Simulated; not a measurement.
Run report: Zn4Cu8SnGe3S16, single-point calculation (part 1 of 2)

System: Zn4Cu8SnGe3S16 (P-4, 32 atoms in the cell).
Method: DFT PBEsol, scalar-relativistic, plane waves, PAW, no spin polarisation.

The structure was built on a prototype by a generator; it need not be a known phase. Figures and captions count atoms from 1; the log counts them from 0 in places.

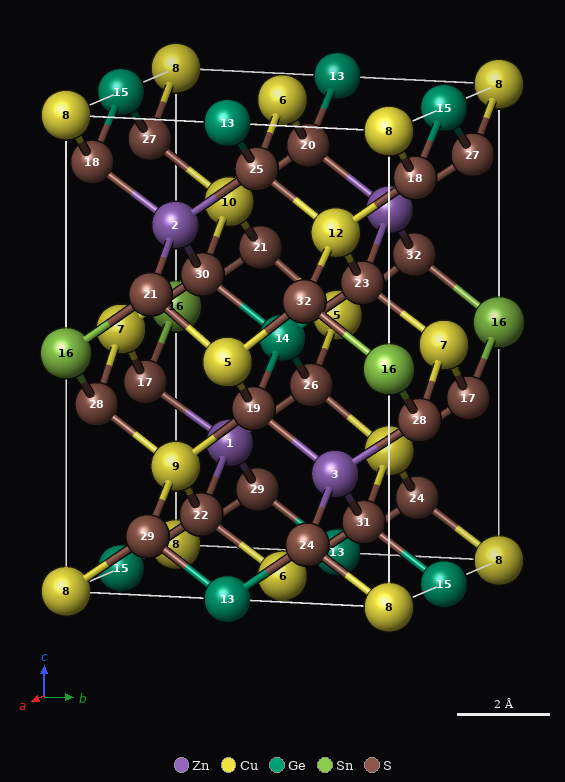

Fig. 1: The input geometry (ball-and-stick view of the cell of the calculation, seen slightly off an axis; atoms are numbered from 1 in the order of the input). An atom can appear more than once, as a periodic image.

The input
```yaml
crystal:
  lattice:
    - [5.292131491, -5.292131491, 0.0]
    - [-5.292131491, -5.292131491, 0.0]
    - [0.0, 0.0, -10.5601662308]
  atoms:
    - { symbol: Zn, position: [0.2525630819, 0.2526270997, 0.2469216976] }
    - { symbol: Zn, position: [0.7473729003, 0.2525630819, 0.7530783024] }
    - { symbol: Zn, position: [0.7474369181, 0.7473729003, 0.2469216976] }
    - { symbol: Zn, position: [0.2526270997, 0.7474369181, 0.7530783024] }
    - { symbol: Cu, position: [0.0, 0.5, 0.4982942412] }
    - { symbol: Cu, position: [0.5, 0.5, 0.0] }
    - { symbol: Cu, position: [0.5, 0.0, 0.5017057588] }
    - { symbol: Cu, position: [0.0, 0.0, 0.0] }
    - { symbol: Cu, position: [0.7488625819, 0.2542737508, 0.2466594092] }
    - { symbol: Cu, position: [0.2542737508, 0.2511374181, 0.7533405908] }
    - { symbol: Cu, position: [0.2511374181, 0.7457262492, 0.2466594092] }
    - { symbol: Cu, position: [0.7457262492, 0.7488625819, 0.7533405908] }
    - { symbol: Ge, position: [0.0, 0.5, 0.0005622323] }
    - { symbol: Ge, position: [0.5, 0.5, 0.5] }
    - { symbol: Ge, position: [0.5, 0.0, -0.0005622323] }
    - { symbol: Sn, position: [0.0, 0.0, 0.5] }
    - { symbol: S, position: [0.2635456642, -0.0050069613, 0.367115889] }
    - { symbol: S, position: [0.7488939534, -0.0044382181, 0.876587383] }
    - { symbol: S, position: [0.7492423467, 0.4953800894, 0.3759812581] }
    - { symbol: S, position: [0.2501553539, 0.494840706, 0.8792211273] }
    - { symbol: S, position: [1.0050069613, 0.2635456642, 0.632884111] }
    - { symbol: S, position: [0.505159294, 0.2501553539, 0.1207788727] }
    - { symbol: S, position: [0.5046199106, 0.7492423467, 0.6240187419] }
    - { symbol: S, position: [1.0044382181, 0.7488939534, 0.123412617] }
    - { symbol: S, position: [0.7498446461, 0.505159294, 0.8792211273] }
    - { symbol: S, position: [0.2507576533, 0.5046199106, 0.3759812581] }
    - { symbol: S, position: [0.2511060466, 1.0044382181, 0.876587383] }
    - { symbol: S, position: [0.7364543358, 1.0050069613, 0.367115889] }
    - { symbol: S, position: [-0.0044382181, 0.2511060466, 0.123412617] }
    - { symbol: S, position: [0.4953800894, 0.2507576533, 0.6240187419] }
    - { symbol: S, position: [0.494840706, 0.7498446461, 0.1207788727] }
    - { symbol: S, position: [-0.0050069613, 0.7364543358, 0.632884111] }
basis:
  ecutwfc: 420
kpoints:
  mp_grid: { grid: [6, 6, 4] }
  band_path: { path: [VBM, CBM], npoints: 2 }
hamiltonian:
  xc: pbesol
scf:
  occupations: { method: gaussian, width: 0.02 }
output:
  forces: true
  stress: true
  eigenvalues: true
```

Run as:
```bash
dft run input.yaml --threads 8 --pin off --max-ram 22528MiB --backend cpu --events-out ev --progress --plain --runs-dir out
```

The program's output
```
Engine: dft, x86_64-unknown-linux-gnu
Pseudopotentials: kind: paw
Pseudopotential: Zn, paw, valence charge 12, recommended cutoff 420 eV (normal), Zn.paw
Pseudopotential: Cu, paw, valence charge 19, recommended cutoff 420 eV (normal), Cu.paw
Pseudopotential: Ge, paw, valence charge 14, recommended cutoff 420 eV (normal), Ge.paw
Pseudopotential: Sn, paw, valence charge 14, recommended cutoff 420 eV (normal), Sn.paw
Pseudopotential: S, paw, valence charge 6, recommended cutoff 420 eV (normal), S.paw
Functional definition: PBEsol
  exchange = pbesol_x
  correlation = pbesol_c
Crystal: 32 atoms, lattice volume = 591.510 Å³
Basis set: ecut = 420 eV, 11539 PW (Γ), exchange–correlation on 108×108×144 points (8 copies of the dense FFT grid, shifted against one another)
Bands: 212, of which v1, the nominal top of the filled ones, is band 176 counted from 1 (175 counted from 0)
Symmetry: 4 space group operations
Space group: P-4 (ITA 81), of the structure as read, at distance tolerance 8.4e-5 Å
k-points: 33 of 144 (time reversal used)
Non-local potential: Zn, projectors of the file, l = 0: 2, l = 1: 2, l = 2: 3, l = 3: 1
Non-local potential: Cu, projectors of the file, l = 0: 3, l = 1: 2, l = 2: 3, l = 3: 1
Non-local potential: Ge, projectors of the file, l = 0: 2, l = 1: 2, l = 2: 3, l = 3: 1
Non-local potential: Sn, projectors of the file, l = 0: 2, l = 1: 2, l = 2: 2, l = 3: 2
Non-local potential: S, projectors of the file, l = 0: 2, l = 1: 2, l = 2: 2
PAW form: soft (Blöchl's): semilocal exchange-correlation on the pseudo side does not see the compensation charge
PAW frozen core: Zn, regenerated for the run's functional, and the local potential with it (the file was generated under x = pbe(κ = 0.804, μ = 0.2195149727645171), c = pbe(β = 0.06672455060314922))
PAW frozen core: Cu, regenerated for the run's functional, and the local potential with it (the file was generated under x = pbe(κ = 0.804, μ = 0.2195149727645171), c = pbe(β = 0.06672455060314922))
PAW frozen core: Ge, regenerated for the run's functional, and the local potential with it (the file was generated under x = pbe(κ = 0.804, μ = 0.2195149727645171), c = pbe(β = 0.06672455060314922))
PAW frozen core: Sn, regenerated for the run's functional, and the local potential with it (the file was generated under x = pbe(κ = 0.804, μ = 0.2195149727645171), c = pbe(β = 0.06672455060314922))
PAW frozen core: S, regenerated for the run's functional, and the local potential with it (the file was generated under x = pbe(κ = 0.804, μ = 0.2195149727645171), c = pbe(β = 0.06672455060314922))
PAW one-centre angular grid: Zn, 590 points (default); XC on 64 Gauss nodes
PAW one-centre angular grid: Cu, 590 points (default); XC on 64 Gauss nodes
PAW one-centre angular grid: Ge, 590 points (default); XC on 64 Gauss nodes
PAW one-centre angular grid: Sn, 590 points (default); XC on 64 Gauss nodes
PAW one-centre angular grid: S, 110 points (default); XC on 64 Gauss nodes
Initial density: superposition of atomic densities (neutral atoms: chi_scale 0, normalization atom), corrected by the library's trained network
Initial wavefunctions: pseudopotential atomic-orbital guess
Functional: x = pbesol(κ = 0.804, μ = 0.12345679012345678), c = pbesol(β = 0.046)
SCF iter   1: F=—  HF=-98717.887473 eV  |F-HF|=—  |Δ(HF+E_count)|=         —  Δρ=1.01e-2  dr2=4.31e-1  ethr=1.77e-3  ⟨swp⟩=6.1  Hψ=27521  notcnv=0  defer=218
preconditioner: auto → Resta (q_TF=auto, 2.502 Å⁻¹)  ε∞=5.8  [insulator: Δε(μ)=0.384 eV  Ē_g=11.879 eV  σ=0.020 eV  W_gap=1.00  n_scr=144 (ndim 8)  ℏωp=25.9 eV  f_vac=0.028  D(μ)=0.00/eV (n_scr^D=0)  ε∞_Penn≈5.8]
SCF iter   2: F=—  HF=-98717.880071 eV  |F-HF|=—  |Δ(HF+E_count)|=   7.40e-3  Δρ=9.49e-3  dr2=3.70e-1  ethr=1.22e-4  ⟨swp⟩=2.0  Hψ=13961  notcnv=0  defer=1054
SCF iter   3: F=—  HF=-98717.799824 eV  |F-HF|=—  |Δ(HF+E_count)|=   8.02e-2  Δρ=2.84e-3  dr2=3.82e-2  ethr=1.05e-4  ⟨swp⟩=2.0  Hψ=11521  notcnv=0  defer=1054
SCF iter   4: F=—  HF=-98717.792824 eV  |F-HF|=—  |Δ(HF+E_count)|=   7.00e-3  Δρ=6.89e-4  dr2=2.61e-3  ethr=1.09e-5  ⟨swp⟩=2.7  Hψ=11321  notcnv=0  defer=1054
SCF iter   5: F=—  HF=-98717.792350 eV  |F-HF|=—  |Δ(HF+E_count)|=   4.74e-4  Δρ=2.79e-4  dr2=4.98e-4  ethr=7.41e-7  ⟨swp⟩=2.1  Hψ=9400  notcnv=0  defer=1054
SCF iter   6: F=—  HF=-98717.792529 eV  |F-HF|=—  |Δ(HF+E_count)|=   1.79e-4  Δρ=2.48e-4  dr2=2.52e-4  ethr=1.42e-7  ⟨swp⟩=2.0  Hψ=11750  notcnv=0  defer=1054
SCF iter   7: F=—  HF=-98717.792512 eV  |F-HF|=—  |Δ(HF+E_count)|=   1.66e-5  Δρ=1.67e-4  dr2=1.11e-4  ethr=7.17e-8  ⟨swp⟩=2.0  Hψ=11750  notcnv=0  defer=1054
SCF iter   8: F=—  HF=-98717.792511 eV  |F-HF|=—  |Δ(HF+E_count)|=   1.83e-6  Δρ=5.39e-5  dr2=1.19e-5  ethr=3.14e-8  ⟨swp⟩=2.0  Hψ=7762  notcnv=0  defer=1054
SCF iter   9: F=—  HF=-98717.792440 eV  |F-HF|=—  |Δ(HF+E_count)|=   7.02e-5  Δρ=2.14e-5  dr2=2.36e-6  ethr=3.39e-9  ⟨swp⟩=2.0  Hψ=10694  notcnv=0  defer=1054
SCF iter  10: F=—  HF=-98717.792442 eV  |F-HF|=—  |Δ(HF+E_count)|=   1.37e-6  Δρ=2.64e-5  dr2=2.90e-6  ethr=6.71e-10  ⟨swp⟩=2.0  Hψ=11552  notcnv=0  defer=1054
SCF iter  11: F=—  HF=-98717.792441 eV  |F-HF|=—  |Δ(HF+E_count)|=   3.66e-7  Δρ=9.11e-6  dr2=3.10e-7  ethr=6.71e-10  ⟨swp⟩=2.0  Hψ=11585  notcnv=0  defer=1054
SCF iter  12: F=-98717.792441 eV  HF=-98717.792441 eV  |F-HF|=3.30e-8  |Δ(HF+E_count)|=   6.02e-8  Δρ=3.44e-6  dr2=5.87e-8  ethr=2.84e-11  ⟨swp⟩=10.5  Hψ=32305  notcnv=0
SCF 1 converged in 12 iterations: F = -98717.792441 eV  dr2 = 5.87e-8
  greatest PAW one-centre occupation: 1.000 electrons in one spin orbital (limit 2), on the Cu atom at site 7 (counted from 0), in its partial waves of l = 0
```

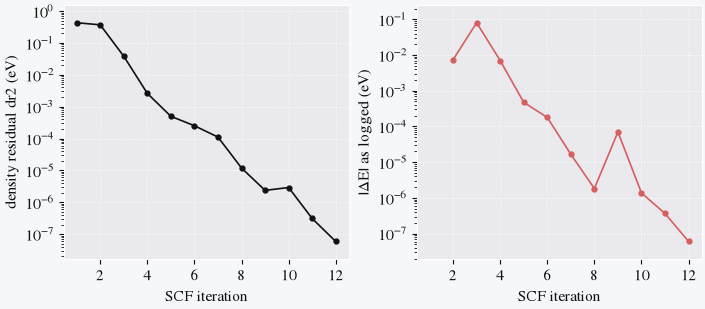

Fig. 2: Convergence of the self-consistent field: density residual dr2 and size of the energy change against the SCF iteration. The residual falls almost steadily, with no more than small rises.

```
NSCF: frozen V_eff on 44 k-points
NSCF: frozen V_eff on 44 k-points
NSCF: frozen V_eff on 44 k-points
NSCF: frozen V_eff on 44 k-points
NSCF: frozen V_eff on 6 k-points
NSCF: frozen V_eff on 5 k-points
NSCF: frozen V_eff on 5 k-points
NSCF: frozen V_eff on 5 k-points
NSCF: frozen V_eff on 5 k-points
NSCF: frozen V_eff on 5 k-points
NSCF: frozen V_eff on 3 k-points
SCF converged after 12 iterations
Free energy (F): -98717.792441 eV
Harris-Foulkes:  -98717.792441 eV  (|F-HF|=3.30e-8)
Internal energy: -98717.792441 eV  (E = F + TS)
E sigma→0 (E₀):  -98717.792441 eV
Fermi energy:    8.655617 eV
--- Per-component energies (eV) ---
  E_band       = -4445.322008
  E_kinetic    = 5166.595244
  E_local      = -63190.515802  (includes V_loc(G=0)·N_el)
  E_nonlocal   = 7333.701878
  E_hartree    = 27848.418182
  E_xc         = -3393.250087
  E_vxc        = -2818.286586  (∫ρ·V_xc dr)
  E_paw        = -39568.593294  (= ΣΔE_a)
  E_vpaw       = -6633.699198  (= ΣTr[D̂ρ^β])
  E_aug_tail   = 0.001431  (compensation charges beyond the density's cutoff)
  E_ewald      = -32923.018868
  E_core_change = 8.868875  (= ΣΔE_core)
  E_smearing   = -0.000000  (= −TS)
  E_closure    = -0.000000  (closes the sum)
  Σ components = -98717.792441   (vs F -98717.792441, Δ=0.00e0)
--- Forces (eV/Å), atoms counted from 1 ---
  atom   1  Zn     0.00000019    -0.00034791     0.00011157
  atom   2  Zn    -0.00034791    -0.00000019    -0.00011157
  atom   3  Zn    -0.00000019     0.00034791     0.00011157
  atom   4  Zn     0.00034791     0.00000019    -0.00011157
  atom   5  Cu     0.00000000    -0.00000000     0.00026808
  atom   6  Cu     0.00000000    -0.00000000     0.00000000
  atom   7  Cu     0.00000000    -0.00000000    -0.00026808
  atom   8  Cu     0.00000000    -0.00000000     0.00000000
  atom   9  Cu    -0.00090442    -0.00077139     0.00091237
  atom  10  Cu     0.00077139    -0.00090442    -0.00091237
  atom  11  Cu     0.00090442     0.00077139     0.00091237
  atom  12  Cu    -0.00077139     0.00090442    -0.00091237
  atom  13  Ge     0.00000000    -0.00000000    -0.00101526
  atom  14  Ge     0.00000000    -0.00000000     0.00000000
  atom  15  Ge     0.00000000    -0.00000000     0.00101526
  atom  16  Sn     0.00000000    -0.00000000     0.00000000
  atom  17  S      0.00019206    -0.00118026     0.00066353
  atom  18  S     -0.00022317     0.00063001    -0.00009843
  atom  19  S     -0.00027095     0.00026065     0.00012480
  atom  20  S     -0.00012666     0.00011016     0.00066041
  atom  21  S     -0.00118026    -0.00019206    -0.00066353
  atom  22  S      0.00011016     0.00012666    -0.00066041
  atom  23  S      0.00026065     0.00027095    -0.00012480
  atom  24  S      0.00063001     0.00022317     0.00009843
  atom  25  S      0.00012666    -0.00011016     0.00066041
  atom  26  S      0.00027095    -0.00026065     0.00012480
  atom  27  S      0.00022317    -0.00063001    -0.00009843
  atom  28  S     -0.00019206     0.00118026     0.00066353
  atom  29  S     -0.00063001    -0.00022317     0.00009843
  atom  30  S     -0.00026065    -0.00027095    -0.00012480
  atom  31  S     -0.00011016    -0.00012666    -0.00066041
  atom  32  S      0.00118026     0.00019206    -0.00066353
  max |Σ_I F_I| component: 4.21e-17 eV/Å
--- Stress (GPa, compression-positive) ---
        0.000180       0.000000       0.000000
       -0.000000       0.000180       0.000000
        0.000000       0.000000      -0.000330
  P = ⅓ Tr σ = 0.0000 GPa (0.000 kbar)
--- Band table (eV; the first three rows and the last of 33) ---
```

Timing: the run behind this (32 atoms in its input) took 9.4 min of wall time on 8 threads of Intel Xeon at 2.5 GHz (Skylake/Cascade Lake), with a peak memory of 7.5 GiB. The host was shared, so the time is rough. The program was a development build.
